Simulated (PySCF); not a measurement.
# C5H9ClO2: what the fields show

Input file:

```
{"job": {"kind": "uv", "xc": "CAM-B3LYP", "basis": "def2-SVPD", "dynamic": true, "nstates": 6, "ntriplets": 0}, "charge": 0, "multiplicity": 1}
C     -1.948510    -0.209605     0.621767
C     -0.536723     0.293835     0.463027
O     -0.543850     1.618239    -0.023984
C      0.692825     1.790305    -0.630711
O      0.999664     0.576984    -1.268650
C      0.307597    -0.444864    -0.596993
C      1.251136    -1.499028    -0.057716
Cl     2.426469    -0.839018     1.115320
H     -1.950929    -1.259263     0.952604
H     -2.487816     0.385740     1.371875
H     -2.488360    -0.135487    -0.334094
H     -0.001344     0.256594     1.432329
H      0.622105     2.595384    -1.378144
H      1.478270     2.031392     0.116520
H     -0.359296    -0.959015    -1.317932
H      1.833694    -1.936769    -0.878737
H      0.690075    -2.300166     0.445535
```

Command:

```sh
OMP_NUM_THREADS=1 python probes_run.py task.json out
```

Geometry: PBE0-D3(BJ)/def2-SVP.

Computed with PySCF, CAM-B3LYP/def2-SVPD, SCF density, gas phase.

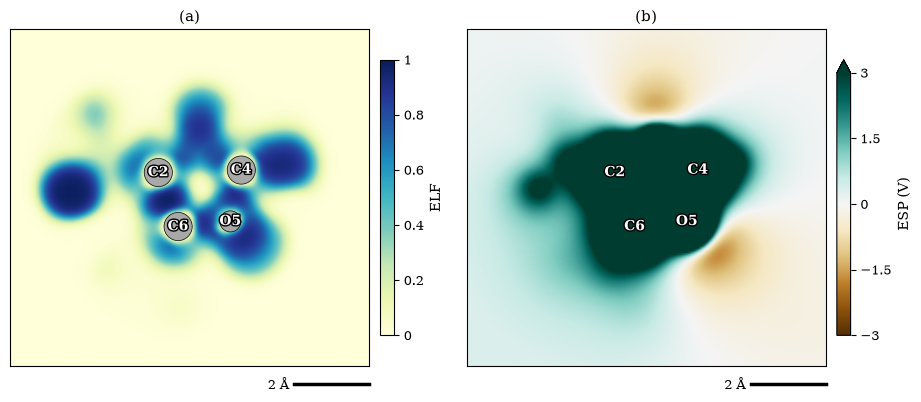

Figure 1. (a) electron localisation function; (b) molecular electrostatic potential on the plane of atoms C4, O5 and C6. Grey discs cover the atomic cores in the ELF map.

> What do the fields say about this system?

- The plane passes through C and O nuclei.
- C–O (1.40 Å): the ELF peaks at about 0.90 between the atoms (a polar covalent bond).
- The ELF also peaks beside O5 and O3, away from the bonds: lone-pair regions.
- In this plane, outside the dense part of the molecule, the potential is most negative (−1.7 V) near O5.

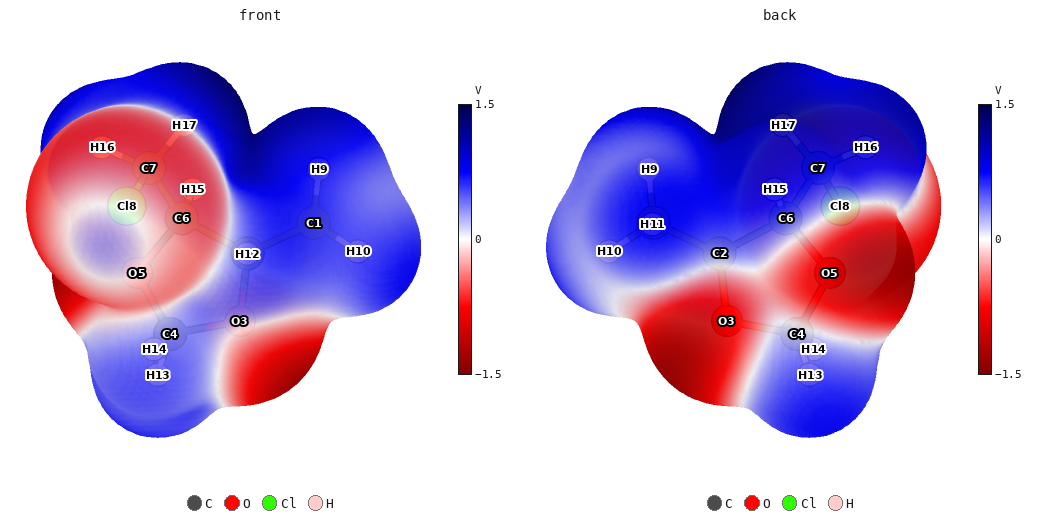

Figure 2. The electrostatic potential painted on the density surface at 0.002 e/bohr³, seen from the front and from behind; the colour scale runs from red (negative) to blue (positive).

> Which sites attract a positive test charge, and which a negative one?

A positive charge is drawn to the negative regions and a negative charge to the positive ones. The most negative region (about −1.3 V) lies over O3 and O5, the most positive (about +1.3 V) over H17. Cl8 shows a σ-hole: about +0.3 V at the tip opposite its bond, against about −0.3 V on its flanks.

Time and hardware: the TDDFT CAM-B3LYP/def2-SVPD run behind this (17 atoms in its input) needed 3.1 min on one thread of Intel Xeon at 2.5 GHz, with a peak memory of 1.2 GiB. The host was shared with other jobs, which can slow a run.
